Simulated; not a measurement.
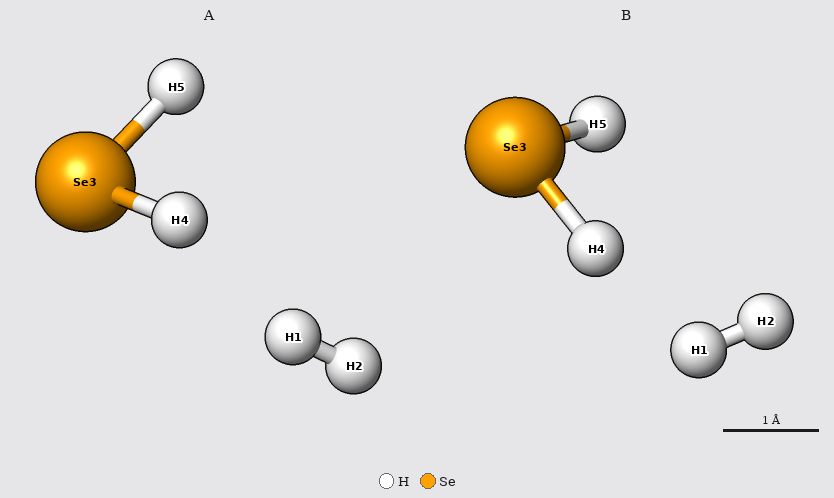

Two geometries of H4Se (coarse preliminary run), drawn at one scale. One is the start of a relaxation, the other its converged end. Style: ball-and-stick. Shown from a free direction.

All numbers below come from RKS PBE-D4/def2-SVP. Set-up: force threshold 0.03 eV/Å; at most 250 steps.

**Which geometry has the lower energy?**

Structure A is the relaxed one. The energy falls by 0.082 eV in 14 accepted moves (17 points after the start). The largest force component goes from 1.4 to 0.002 eV/Å. The line search rejected the trial steps at points 4, 6, 13 of the run, counted from 0. The forces were under the threshold at step 2 (counted from 0), but the run went on from there. The atom that moves furthest after the best rigid fit is H2 (0.52 Å). By element the largest moves are H 0.52 Å, Se 0.48 Å. Among the contacts that change: Se3–H4 1.437 → 1.484 Å, H1–H2 0.781 → 0.771 Å. Cost: 8.5 s on 2 threads of Arm Neoverse V1, with other jobs on the host.

Limits of the set-up: the start holds two separate molecules, 2.7 Å apart at their closest, whose relative position is a soft coordinate.
